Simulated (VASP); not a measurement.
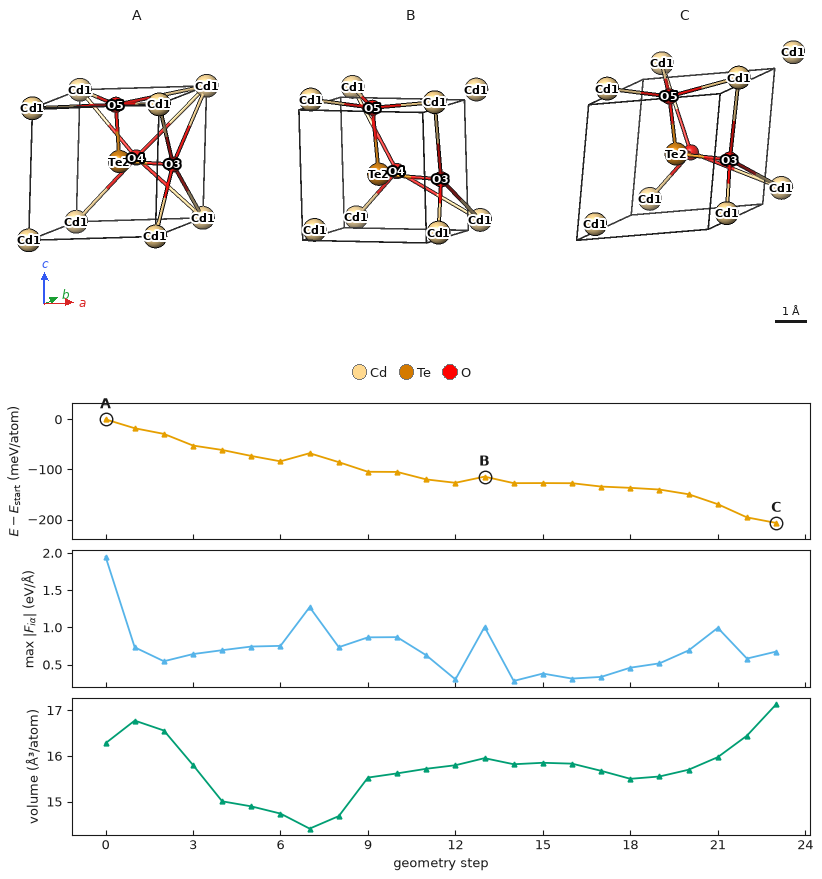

Frames of a relaxation of solid CdTeO$_{3}$ (a generated structure, set up in R3m), marked on the history of the run. The picture is a ball-and-stick view of the cell of the calculation, seen slightly off an axis.

The run lets cell and atoms move.

Level of theory: Kohn-Sham DFT of a periodic cell, PBE, VASP PAW PBE potentials, recommended in VASP.

Input file:
```
PREC = Normal ; ENCUT = 520
EDIFF = 1E-4 ; ISMEAR = 0
SIGMA = 0.15 ; LREAL = F
LASPH = T ; NELM = 60
ALGO = Fast ; ISIF = 3
LWAVE = F ; LCHARG = F
GGA = PE ; IBRION = 2
NSW = 24 ; EDIFFG = -0.08
```

Launched with:
```bash
cat potpaw_PBE.64/Cd/POTCAR potpaw_PBE.64/Te/POTCAR potpaw_PBE.64/O/POTCAR > POTCAR
mpirun -np 1 vasp_std > vasp.out
```

**What happens along the run?**

The relaxation stopped without meeting its thresholds, so the last structure isn't shown to be converged. Cd1 moves most relative to the cell: 0.85 Å along [1 1 1]. By element the largest moves are Cd 0.85 Å, O 0.29 Å, Te 0.07 Å. The drawn cell changes as follows: a = b = c 4.347 → 4.472 Å (+2.9 %), α 85.5° → 79.8°, β 85.5° → 79.8°, γ 85.5° → 79.8°; the volume changes by +5.2 %. Some distances before and after: Cd1–O3 3.354 → 4.706 Å, Cd1–O3 (another image) 3.048 → 2.295 Å, Cd1–O3 (another image) 2.964 → 3.189 Å, Te2–O3 2.484 → 2.639 Å. Bond angles that change, for instance: O3–Te2–O4 93.7° → 98.4°. The space group stays R3m (No. 160). After 23 geometry steps the energy has fallen by 207 meV per atom. The largest force component goes from 2 to 0.68 eV/Å. The pressure goes from 2.05 to 2.15 GPa. From step 0 to 13: Cd1 moves most (0.54 Å), volume −2.0 %, energy −114 meV per atom. From step 13 to 23: Te2 moves most (0.29 Å), volume +7.4 %, energy −92.4 meV per atom.

| step | E − E(0), meV/atom | largest force component, eV/Å | pressure, GPa | volume, Å³/atom |
| --- | --- | --- | --- | --- |
| 0 | 0.00 | 1.9501 | 2.05 | 16.279 |
| 1 | -17.70 | 0.7334 | -7.44 | 16.775 |
| 2 | -28.99 | 0.5462 | -3.98 | 16.557 |
| 3 | -52.27 | 0.6424 | -1.17 | 15.802 |
| 4 | -61.10 | 0.6945 | 3.22 | 15.008 |
| 5 | -73.06 | 0.7437 | 2.86 | 14.897 |
| 6 | -83.83 | 0.7527 | 4.01 | 14.740 |
| 7 | -67.58 | 1.2727 | 12.25 | 14.411 |
| 8 | -85.46 | 0.7351 | 4.79 | 14.685 |
| 9 | -104.68 | 0.8672 | -1.84 | 15.527 |
| 10 | -104.95 | 0.8698 | -2.30 | 15.619 |
| 11 | -119.93 | 0.6264 | -1.84 | 15.720 |
| 12 | -126.70 | 0.3026 | -0.97 | 15.798 |
| 13 | -114.40 | 1.0062 | 1.49 | 15.952 |
| 14 | -127.37 | 0.2817 | -0.89 | 15.819 |
| 15 | -127.24 | 0.3808 | -0.29 | 15.851 |
| 16 | -127.50 | 0.3134 | -0.65 | 15.832 |
| 17 | -134.20 | 0.3361 | 0.92 | 15.675 |
| 18 | -136.76 | 0.4597 | 2.77 | 15.500 |
| 19 | -140.14 | 0.5180 | 2.29 | 15.551 |
| 20 | -149.60 | 0.6919 | 1.40 | 15.699 |
| 21 | -169.43 | 0.9946 | 0.62 | 15.974 |
| 22 | -195.78 | 0.5822 | 4.09 | 16.444 |
| 23 | -206.82 | 0.6756 | 2.15 | 17.129 |

Cost: the PBE cell relaxation behind this (5 atoms in its input) lasted 54 s of wall time on one MPI rank of Intel Xeon 6975P-C (Granite Rapids). The host was shared with other jobs, which can slow a run.
